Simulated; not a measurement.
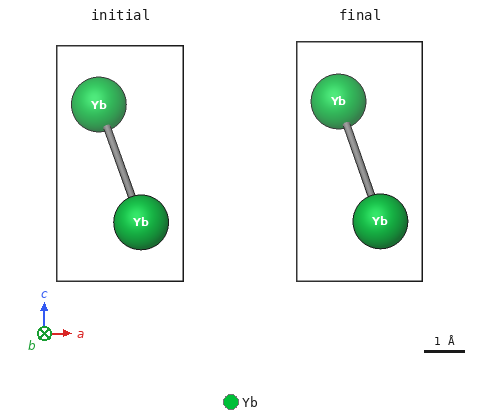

The structure of crystalline Yb (built on the hcp type) before (left) and after (right) a relaxation, at one scale.

The picture is a ball-and-stick view of the cell of the calculation, seen along the b axis.

The calculation used an electronic-structure code, DFT r2SCAN, scalar-relativistic, plane waves, PAW. (plane-wave cutoff 600 eV; k-point mesh 14 × 14 × 8; occupations gaussian; smearing width 0.05 eV; no spin polarisation; cell relaxed at fixed volume; force threshold 0.02 eV/Å; at most 40 steps)

Question: What changed between the two?

Answer: After 2 accepted moves (3 points after the start) the energy has fallen by 3.4 meV per cell of the calculation. All forces vanish by symmetry, so only the cell relaxes. The pressure goes from −0.30 to −0.32 GPa. At 1 point the geometry stayed and the basis and grid were re-selected for the new cell (energy shift of less than 0.05 meV per cell of the calculation at most each time). No atom moves by more than 0.005 Å relative to the cell. The drawn cell changes at constant volume: a = b 3.707 → 3.676 Å (−0.8 %), c 5.971 → 6.073 Å (+1.7 %). Among the contacts that change: Yb–Yb 3.707 → 3.676 Å, Yb–Yb 3.673 → 3.704 Å. The space group stays P6_3/mmc (No. 194). The run took about 110 core-seconds on a shared host.

Limits of the set-up: 4f states are treated without a Hubbard U.
